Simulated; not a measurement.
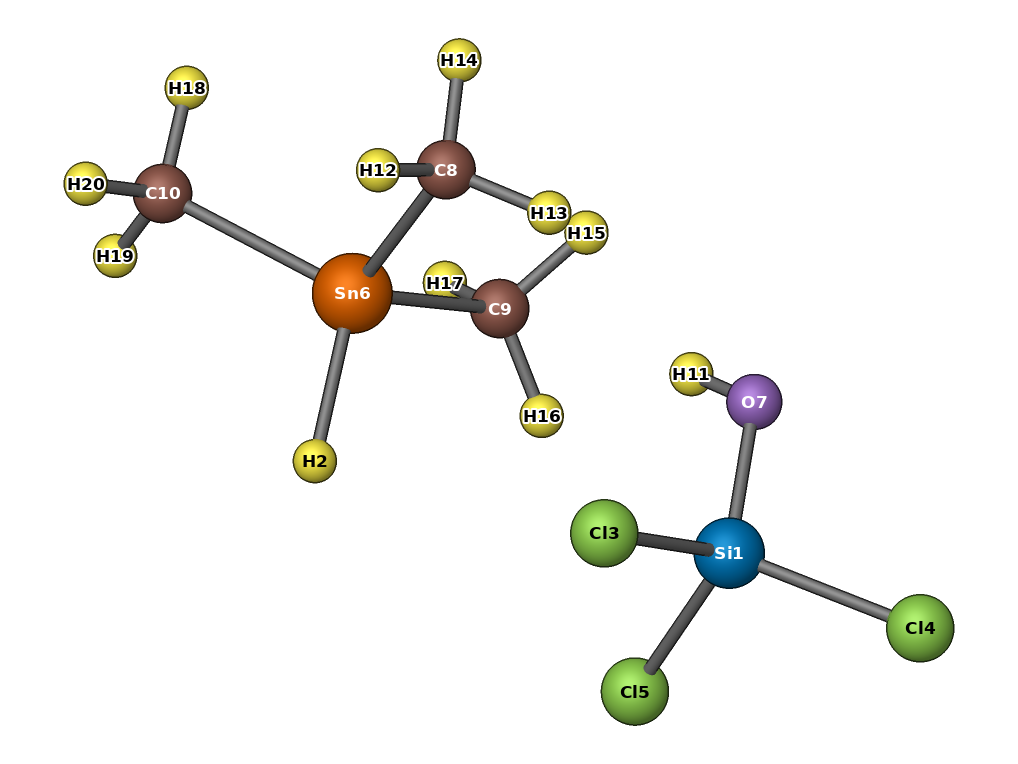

The questions are on Mulliken charges. Computed geometry: PBE0-D4/def2-TZVP optimisation. No frequency run is at hand to confirm it as a minimum. Properties computed with RKS PBE0-D4/def2-TZVP, core potentials on Sn.

List the Mulliken charges.

```tsv
atom	value (e)
Si1	0.68
H2	−0.06
Cl3	−0.18
Cl4	−0.17
Cl5	−0.19
Sn6	0.76
O7	−0.46
C8	−0.64
C9	−0.76
C10	−0.65
H11	0.33
H12	0.14
H13	0.15
H14	0.14
H15	0.16
H16	0.15
H17	0.16
H18	0.14
H19	0.14
H20	0.15
```

Mulliken values depend strongly on the basis set and can even reverse the polarity of a bond.

The PBE0-D4/def2-TZVP run behind this (20 atoms in its input) took 99 s on one NVIDIA H100 GPU, with 11 threads of AMD EPYC 7R13. The host was shared, and the program was a development build.
